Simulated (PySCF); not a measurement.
# C₃H₈BNS: electronic excitations at several levels of theory, part 2 of 2

PySCF 2.14.0. Atoms count from 0.

### Step 8. Excited states and response: CAM-B3LYP/def2-SVPD

Job settings and geometry (Å):

```
{"job": {"kind": "uv", "xc": "CAM-B3LYP", "basis": "def2-SVPD", "ip": true}, "charge": 0, "multiplicity": 1}
C      3.065395     0.135503     0.869543
C      1.941549     0.457175     0.221118
S      0.394056    -0.322627     0.473347
C     -0.566397     0.243240    -0.955331
B     -2.123086     0.305468    -0.665747
N     -2.620735     0.285276     0.628027
H      3.981991     0.703727     0.696982
H      3.105951    -0.687454     1.588330
H      1.930276     1.280136    -0.503305
H     -0.251746     1.270221    -1.216674
H     -0.350168    -0.382155    -1.836205
H     -2.896696     0.409423    -1.593039
H     -2.008174     0.221692     1.435139
H     -3.605005     0.350077     0.848748
```

With the program's defaults for keys left out, this is: TDDFT CAM-B3LYP/def2-SVPD, vertical, gas phase, core orbitals frozen in the response.

The log of the run:

```text
coarse grid: 11992 points
cycle   1  E = -596.4785057604  dE =  5.852e-01  |g| = 3.737e-01  |ddm| = 5.457e+00
cycle   2  E = -596.4902981712  dE = -1.179e-02  |g| = 3.528e-01  |ddm| = 9.530e-01
cycle   3  E = -596.5173425399  dE = -2.704e-02  |g| = 5.786e-02  |ddm| = 4.298e-01
cycle   4  E = -596.5181384832  dE = -7.959e-04  |g| = 2.216e-02  |ddm| = 1.007e-01
cycle   5  E = -596.5182695080  dE = -1.310e-04  |g| = 5.117e-03  |ddm| = 4.404e-02
cycle   6  E = -596.5182759955  dE = -6.488e-06  |g| = 2.154e-03  |ddm| = 1.026e-02
final grid: 110552 points
cycle   7  E = -596.5893788760  dE = -2.523e-05  |g| = 4.857e-03  |ddm| = 6.358e-02
cycle   8  E = -596.5893774668  dE =  1.409e-06  |g| = 5.584e-03  |ddm| = 1.317e-02
cycle   9  E = -596.5893845188  dE = -7.052e-06  |g| = 4.004e-04  |ddm| = 5.976e-03
cycle  10  E = -596.5893845559  dE = -3.710e-08  |g| = 1.715e-04  |ddm| = 7.551e-04
cycle  11  E = -596.5893845642  dE = -8.252e-09  |g| = 4.138e-05  |ddm| = 3.587e-04
cycle  12  E = -596.5893845647  dE = -5.111e-10  |g| = 1.312e-05  |ddm| = 8.608e-05
converged SCF energy = -596.5893845647

Static polarisability (au): isotropic 83.965, principal 60.679 74.057 117.158

Singlet excitations
state   eV       nm        f      main configurations
  1   5.4162    228.9   0.07043   H->L+1 0.38, H->L+3 0.16, H->L+2 0.14
  2   5.5728    222.5   0.15503   H->L+1 0.53, H->L+2 0.15
  3   5.7710    214.8   0.03326   H->L 0.66, H->L+2 0.12
  4   6.1467    201.7   0.00382   H->L+2 0.42, H->L+3 0.26, H->L+4 0.17
  5   6.3074    196.6   0.02492   H->L+3 0.39, H->L+4 0.38, H->L+5 0.12
  6   6.7991    182.4   0.02719   H->L+5 0.72
  7   7.0074    176.9   0.01671   H->L+7 0.52, H->L+4 0.11, H->L 0.09
  8   7.1486    173.4   0.01503   H->L+6 0.33, H->L+9 0.30, H->L+7 0.12
  9   7.4081    167.4   0.00910   H->L+6 0.27, H->L+8 0.23, H->L+9 0.18
 10   7.6040    163.1   0.01881   H-4->L+2 0.16, H-1->L+1 0.14, H-3->L+2 0.11

Triplet excitations (Tamm-Dancoff, eV): 3.7028 5.1252 5.5881 5.9004
Vertical ionisation energy (delta-SCF) = 8.1537 eV
```

Run time: 60 s. Hardware: 1 thread of Arm Neoverse V2, shared host; peak memory 0.97 GiB.

In short: HOMO -7.37 eV, LUMO 0.98 eV; lowest singlet 5.42 eV.

### Step 9. TDDFT and polarisability: wB97X-D/def2-SVPD

Settings changed since step 8:

```diff
@@ -1,2 +1,2 @@
-{"job": {"kind": "uv", "xc": "CAM-B3LYP", "basis": "def2-SVPD", "ip": true}, "charge": 0, "multiplicity": 1}
+{"job": {"kind": "uv", "xc": "wB97X-D", "basis": "def2-SVPD", "ip": true}, "charge": 0, "multiplicity": 1}
 C      3.065395     0.135503     0.869543
```

Method: TDDFT wB97X-D/def2-SVPD, vertical, gas phase, core orbitals frozen in the response.

The log of the run:

```text
coarse grid: 11992 points
cycle   1  E = -596.5240408361  dE =  6.139e-01  |g| = 3.636e-01  |ddm| = 5.075e+00
cycle   2  E = -596.5425188297  dE = -1.848e-02  |g| = 3.077e-01  |ddm| = 1.007e+00
cycle   3  E = -596.5629067307  dE = -2.039e-02  |g| = 4.982e-02  |ddm| = 3.936e-01
cycle   4  E = -596.5636071124  dE = -7.004e-04  |g| = 1.756e-02  |ddm| = 1.045e-01
cycle   5  E = -596.5636991059  dE = -9.199e-05  |g| = 3.688e-03  |ddm| = 4.704e-02
cycle   6  E = -596.5637033782  dE = -4.272e-06  |g| = 1.920e-03  |ddm| = 1.052e-02
final grid: 110552 points
cycle   7  E = -596.6281740978  dE = -8.259e-05  |g| = 7.248e-03  |ddm| = 1.304e-01
cycle   8  E = -596.6281761070  dE = -2.009e-06  |g| = 6.977e-03  |ddm| = 2.228e-02
cycle   9  E = -596.6281863147  dE = -1.021e-05  |g| = 5.509e-04  |ddm| = 7.250e-03
cycle  10  E = -596.6281864049  dE = -9.015e-08  |g| = 2.753e-04  |ddm| = 1.884e-03
cycle  11  E = -596.6281864304  dE = -2.551e-08  |g| = 7.077e-05  |ddm| = 8.039e-04
cycle  12  E = -596.6281864326  dE = -2.240e-09  |g| = 2.443e-05  |ddm| = 2.039e-04
cycle  13  E = -596.6281864329  dE = -2.906e-10  |g| = 9.358e-06  |ddm| = 8.090e-05
converged SCF energy = -596.6281864329

Static polarisability (au): isotropic 83.922, principal 60.913 73.981 116.873

Singlet excitations
state   eV       nm        f      main configurations
  1   5.4827    226.1   0.10871   H->L 0.50, H->L+3 0.19
  2   5.6513    219.4   0.14025   H->L 0.45, H->L+3 0.17, H->L+2 0.16
  3   5.9816    207.3   0.02379   H->L+1 0.58, H->L+2 0.22
  4   6.3154    196.3   0.00281   H->L+2 0.39, H->L+3 0.26, H->L+5 0.12
  5   6.5789    188.5   0.01981   H->L+4 0.58, H->L+3 0.26
  6   7.0569    175.7   0.02401   H->L+6 0.40, H->L+5 0.34, H->L+9 0.09
  7   7.3097    169.6   0.03270   H->L+7 0.59
  8   7.3411    168.9   0.00478   H->L+9 0.28, H->L+8 0.23, H->L+6 0.22
  9   7.6649    161.8   0.02846   H-1->L 0.17, H-4->L+2 0.17, H-3->L+2 0.14
 10   7.7016    161.0   0.02339   H-3->L 0.39, H-1->L 0.11, H-2->L 0.09

Triplet excitations (Tamm-Dancoff, eV): 3.8146 5.2509 5.7679 6.2083
Vertical ionisation energy (delta-SCF) = 8.1490 eV
```

Run time: 57 s. Hardware: 1 thread of Arm Neoverse V2, shared host; peak memory 0.89 GiB.

This run: HOMO -7.90 eV, LUMO 1.78 eV; lowest singlet 5.48 eV.

### Step 10. TDDFT and polarisability: LC-wPBE/def2-SVPD

Settings changed since step 9:

```diff
@@ -1,2 +1,2 @@
-{"job": {"kind": "uv", "xc": "wB97X-D", "basis": "def2-SVPD", "ip": true}, "charge": 0, "multiplicity": 1}
+{"job": {"kind": "uv", "xc": "LC-wPBE", "basis": "def2-SVPD", "ip": true}, "charge": 0, "multiplicity": 1}
 C      3.065395     0.135503     0.869543
```

Level: TDDFT LC-wPBE/def2-SVPD, vertical, gas phase, core orbitals frozen in the response.

The log of the run:

```text
coarse grid: 11992 points
cycle   1  E = -596.3248493805  dE =  7.126e-01  |g| = 3.638e-01  |ddm| = 5.161e+00
cycle   2  E = -596.3533901472  dE = -2.854e-02  |g| = 2.608e-01  |ddm| = 9.401e-01
cycle   3  E = -596.3680181615  dE = -1.463e-02  |g| = 5.624e-02  |ddm| = 3.896e-01
cycle   4  E = -596.3690491149  dE = -1.031e-03  |g| = 1.447e-02  |ddm| = 1.138e-01
cycle   5  E = -596.3691217108  dE = -7.260e-05  |g| = 3.778e-03  |ddm| = 4.313e-02
cycle   6  E = -596.3691306806  dE = -8.970e-06  |g| = 1.924e-03  |ddm| = 1.131e-02
final grid: 110552 points
cycle   7  E = -596.4465318718  dE = -2.842e-05  |g| = 6.061e-03  |ddm| = 8.301e-02
cycle   8  E = -596.4465348879  dE = -3.016e-06  |g| = 5.107e-03  |ddm| = 1.534e-02
cycle   9  E = -596.4465405943  dE = -5.706e-06  |g| = 3.981e-04  |ddm| = 6.155e-03
cycle  10  E = -596.4465405718  dE =  2.249e-08  |g| = 2.028e-04  |ddm| = 9.657e-04
cycle  11  E = -596.4465406747  dE = -1.029e-07  |g| = 4.205e-05  |ddm| = 5.425e-04
cycle  12  E = -596.4465406928  dE = -1.804e-08  |g| = 1.640e-05  |ddm| = 1.839e-04
cycle  13  E = -596.4465406929  dE = -1.602e-10  |g| = 5.605e-06  |ddm| = 6.584e-05
converged SCF energy = -596.4465406929

Static polarisability (au): isotropic 81.464, principal 59.159 72.024 113.209

Singlet excitations
state   eV       nm        f      main configurations
  1   5.7027    217.4   0.07558   H->L+1 0.28, H->L+3 0.18, H->L+2 0.15
  2   5.9222    209.4   0.20968   H->L+1 0.63, H->L+3 0.09
  3   6.4868    191.1   0.01579   H->L 0.44, H->L+2 0.16, H->L+6 0.10
  4   6.8744    180.4   0.00285   H->L+3 0.29, H->L+2 0.19, H->L+4 0.16
  5   7.0470    175.9   0.02088   H->L+4 0.43, H->L+2 0.29
  6   7.5058    165.2   0.02885   H->L+5 0.59, H->L+4 0.10
  7   7.6985    161.0   0.02113   H->L+7 0.17, H->L+5 0.15, H->L+9 0.15
  8   7.7651    159.7   0.02832   H->L+8 0.24, H->L+3 0.17, H-3->L+4 0.08
  9   7.8691    157.6   0.00908   H-1->L+1 0.11, H-3->L+4 0.10, H-4->L+4 0.10
 10   8.0005    155.0   0.03541   H-1->L+1 0.28, H-3->L+1 0.21, H->L+9 0.09

Triplet excitations (Tamm-Dancoff, eV): 3.6620 5.3185 6.1003 6.4392
Vertical ionisation energy (delta-SCF) = 8.2580 eV
```

It took 70 s on 1 thread of Arm Neoverse V2, shared host; peak memory 0.85 GiB.

Key values: HOMO -8.69 eV, LUMO 1.92 eV; lowest singlet 5.70 eV.

### Step 11. Ultraviolet spectrum: PBE0/6-31G*

Settings changed since step 10:

```diff
@@ -1,2 +1,2 @@
-{"job": {"kind": "uv", "xc": "LC-wPBE", "basis": "def2-SVPD", "ip": true}, "charge": 0, "multiplicity": 1}
+{"job": {"kind": "uv", "xc": "PBE0", "basis": "6-31G*"}, "charge": 0, "multiplicity": 1}
 C      3.065395     0.135503     0.869543
```

Method: TDDFT PBE0/6-31G*, vertical, gas phase, core orbitals frozen in the response.

The log of the run:

```text
coarse grid: 11992 points
cycle   1  E = -596.5428152671  dE =  5.253e-01  |g| = 4.353e-01  |ddm| = 3.470e+00
cycle   2  E = -596.5380168658  dE =  4.798e-03  |g| = 4.727e-01  |ddm| = 8.083e-01
cycle   3  E = -596.5908320062  dE = -5.282e-02  |g| = 8.675e-02  |ddm| = 4.225e-01
cycle   4  E = -596.5927329037  dE = -1.901e-03  |g| = 2.515e-02  |ddm| = 1.030e-01
cycle   5  E = -596.5928739189  dE = -1.410e-04  |g| = 1.078e-02  |ddm| = 2.914e-02
cycle   6  E = -596.5929025962  dE = -2.868e-05  |g| = 2.121e-03  |ddm| = 1.115e-02
cycle   7  E = -596.5929036494  dE = -1.053e-06  |g| = 6.914e-04  |ddm| = 2.371e-03
final grid: 110552 points
cycle   8  E = -596.5314538584  dE = -1.353e-05  |g| = 9.735e-03  |ddm| = 2.279e-02
cycle   9  E = -596.5314413941  dE =  1.246e-05  |g| = 1.199e-02  |ddm| = 2.136e-02
cycle  10  E = -596.5314793300  dE = -3.794e-05  |g| = 7.065e-04  |ddm| = 1.213e-02
cycle  11  E = -596.5314794567  dE = -1.266e-07  |g| = 2.367e-04  |ddm| = 8.236e-04
cycle  12  E = -596.5314794700  dE = -1.331e-08  |g| = 6.889e-05  |ddm| = 2.753e-04
cycle  13  E = -596.5314794712  dE = -1.202e-09  |g| = 1.937e-05  |ddm| = 8.090e-05
cycle  14  E = -596.5314794713  dE = -8.492e-11  |g| = 8.259e-06  |ddm| = 2.436e-05
converged SCF energy = -596.5314794713

Static polarisability (au): isotropic 68.538, principal 41.203 60.517 103.893

Singlet excitations
state   eV       nm        f      main configurations
  1   5.5251    224.4   0.03183   H->L 0.47, H->L+2 0.27, H->L+1 0.24
  2   5.7400    216.0   0.02262   H->L+1 0.55, H->L+2 0.43
  3   5.9854    207.1   0.22008   H->L 0.47, H->L+2 0.29, H->L+1 0.19
  4   6.9798    177.6   0.00153   H->L+3 0.92
  5   7.7043    160.9   0.03115   H-2->L 0.27, H-2->L+1 0.18, H->L+4 0.18
  6   7.7429    160.1   0.00360   H->L+4 0.35, H-3->L 0.25, H-2->L+1 0.20
  7   7.8378    158.2   0.02412   H->L+4 0.43, H-3->L 0.35, H-2->L 0.11
  8   8.0528    154.0   0.02909   H-1->L 0.83
  9   8.1241    152.6   0.03864   H->L+5 0.76
 10   8.2633    150.0   0.07903   H-2->L 0.30, H-3->L 0.25, H-2->L+1 0.16

Triplet excitations (Tamm-Dancoff, eV): 3.7689 5.1921 5.5023 6.1546
```

It took 12 s on 1 thread of Arm Neoverse V2, shared host; peak memory 0.58 GiB.

This run: HOMO -5.86 eV, LUMO 0.60 eV; lowest singlet 5.53 eV.

### Step 12. Excited states and response: PBE0/def2-SVP

Settings changed since step 11:

```diff
@@ -1,2 +1,2 @@
-{"job": {"kind": "uv", "xc": "PBE0", "basis": "6-31G*"}, "charge": 0, "multiplicity": 1}
+{"job": {"kind": "uv", "xc": "PBE0", "basis": "def2-SVP"}, "charge": 0, "multiplicity": 1}
 C      3.065395     0.135503     0.869543
```

Method: TDDFT PBE0/def2-SVP, vertical, gas phase, core orbitals frozen in the response.

The log of the run:

```text
coarse grid: 11992 points
cycle   1  E = -596.1906642265  dE =  4.718e-01  |g| = 4.018e-01  |ddm| = 3.798e+00
cycle   2  E = -596.1830106051  dE =  7.654e-03  |g| = 4.545e-01  |ddm| = 7.996e-01
cycle   3  E = -596.2317016015  dE = -4.869e-02  |g| = 8.227e-02  |ddm| = 4.170e-01
cycle   4  E = -596.2333914000  dE = -1.690e-03  |g| = 2.609e-02  |ddm| = 1.062e-01
cycle   5  E = -596.2335482161  dE = -1.568e-04  |g| = 1.043e-02  |ddm| = 3.120e-02
cycle   6  E = -596.2335749339  dE = -2.672e-05  |g| = 2.098e-03  |ddm| = 1.153e-02
cycle   7  E = -596.2335759731  dE = -1.039e-06  |g| = 6.904e-04  |ddm| = 2.461e-03
final grid: 110552 points
cycle   8  E = -596.2939033493  dE = -1.878e-05  |g| = 9.152e-03  |ddm| = 2.895e-02
cycle   9  E = -596.2938915541  dE =  1.180e-05  |g| = 1.137e-02  |ddm| = 2.044e-02
cycle  10  E = -596.2939253036  dE = -3.375e-05  |g| = 6.798e-04  |ddm| = 1.192e-02
cycle  11  E = -596.2939254207  dE = -1.171e-07  |g| = 2.271e-04  |ddm| = 8.624e-04
cycle  12  E = -596.2939254329  dE = -1.219e-08  |g| = 7.249e-05  |ddm| = 2.966e-04
cycle  13  E = -596.2939254343  dE = -1.394e-09  |g| = 1.746e-05  |ddm| = 9.094e-05
cycle  14  E = -596.2939254343  dE = -6.901e-11  |g| = 7.795e-06  |ddm| = 2.299e-05
converged SCF energy = -596.2939254343

Static polarisability (au): isotropic 70.670, principal 43.623 61.886 106.500

Singlet excitations
state   eV       nm        f      main configurations
  1   5.4595    227.1   0.04267   H->L 0.51, H->L+1 0.42
  2   5.6883    218.0   0.14412   H->L+1 0.53, H->L 0.25, H->L+2 0.18
  3   5.9885    207.0   0.09647   H->L+2 0.72, H->L 0.19
  4   6.6494    186.5   0.00419   H->L+3 0.88
  5   7.2578    170.8   0.00648   H->L+4 0.89
  6   7.5572    164.1   0.02446   H-3->L 0.42, H-2->L 0.24, H->L+5 0.16
  7   7.6324    162.4   0.02556   H-2->L+1 0.30, H-4->L+1 0.17, H-3->L+1 0.12
  8   7.7282    160.4   0.01767   H->L+5 0.65, H-3->L 0.13
  9   7.9724    155.5   0.02622   H-1->L 0.75, H-2->L 0.18
 10   8.1023    153.0   0.04958   H->L+6 0.23, H-3->L 0.23, H-2->L 0.22

Triplet excitations (Tamm-Dancoff, eV): 3.7042 5.2700 5.4917 6.1550
```

Wall time 15 s (1 thread of Arm Neoverse V2, shared host); peak memory 0.65 GiB.

This run: HOMO -5.97 eV, LUMO 0.33 eV; lowest singlet 5.46 eV.

### Step 13. Side by side: electronic excitations

Excitations and ground-state properties, with basis size and wall time:

| run | lowest singlet (eV) | brightest (eV) | f | gap (eV) | α (Å³) | μ (D) | functions | time |
| --- | --- | --- | --- | --- | --- | --- | --- | --- |
| LDA/def2-SVPD | 4.26 | 4.85 | 0.118 | 4.02 | 13.23 | 1.31 | 191 | 35 s |
| PBE/def2-SVPD | 4.35 | 5.01 | 0.142 | 4.11 | 13.05 | 1.31 | 191 | 52 s |
| B3LYP/def2-SVPD | 5.05 | 5.33 | 0.142 | 5.68 | 12.69 | 1.26 | 191 | 53 s |
| PBE0/def2-SVPD | 5.23 | 5.47 | 0.154 | 6.11 | 12.55 | 1.25 | 191 | 51 s |
| BHandHLYP/def2-SVPD | 5.55 | 5.73 | 0.189 | 7.90 | 12.24 | 1.21 | 191 | 50 s |
| CAM-B3LYP/def2-SVPD | 5.42 | 5.57 | 0.155 | 8.35 | 12.44 | 1.22 | 191 | 60 s |
| wB97X-D/def2-SVPD | 5.48 | 5.65 | 0.140 | 9.68 | 12.44 | 1.24 | 191 | 57 s |
| LC-wPBE/def2-SVPD | 5.70 | 5.92 | 0.210 | 10.61 | 12.07 | 1.20 | 191 | 70 s |
| PBE0/6-31G* | 5.53 | 5.99 | 0.220 | 6.46 | 10.16 | 1.38 | 104 | 12 s |
| PBE0/def2-SVP | 5.46 | 5.69 | 0.144 | 6.30 | 10.47 | 1.39 | 128 | 15 s |

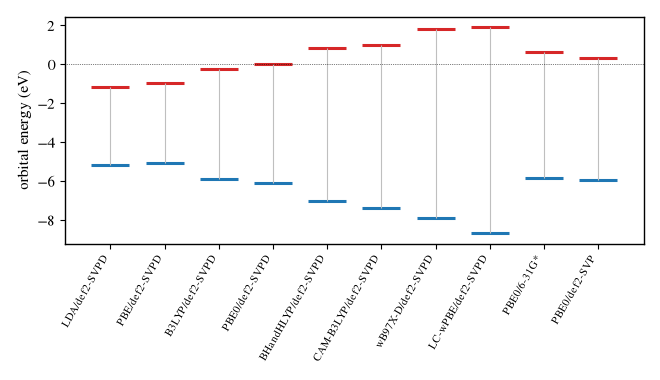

HOMO (blue) and LUMO (red) run by run.

### Step 14. Outcome

What follows sums up all 2 parts.

| quantity | value |
| --- | --- |
| point group | C1 |
| rotational constants (main isotopes) | 9.34, 1.31, 1.21 GHz |
| lowest singlet (LDA/def2-SVPD) | 4.26 eV (291 nm), f = 0.001 |
| brightest single state of those computed | state 2, 4.85 eV, f = 0.118 |
| lowest triplet | 3.66 eV |
| vertical ionisation energy (ΔSCF) | 8.19 eV |
| range of the lowest singlet | 4.26 to 5.70 eV |

Single values in the summary come from the first sound run of each kind (LDA/def2-SVPD), which need not be the best level. The start of the PBE0/def2-SVP relaxation was shaken at random by about 0.01 Å, so part of the energy gained, and of the first lengths quoted, undoes that. Over 15 steps the energy fell by 0.210 eV; of the close pairs, B4–H11 changed most, 1.156 to 1.212 Å. The first singlet state (HOMO→LUMO+1 0.78, HOMO→LUMO 0.21) lies at 4.26 eV and is weak; of the 10 states computed, the strongest absorption comes from state 2 at 4.85 eV (the last state computed absorbs too, and its partners may lie past the list). The lowest triplet lies 0.59 eV below the lowest singlet (triplets in Tamm-Dancoff, singlets in full TDDFT). The lowest singlet moves an electron between orbitals on different atoms, a charge-transfer state, which LDA without long-range exact exchange places too low; its energy and rank are unsure. ΔSCF puts the ionisation energy at 8.19 eV, 2.99 eV above −ε(HOMO). The lowest singlet runs from 4.26 eV (LDA/def2-SVPD) to 5.70 eV (LC-wPBE/def2-SVPD), while the orbital gap spans 4.02 to 10.61 eV. The lowest state need not be the same one in every run.
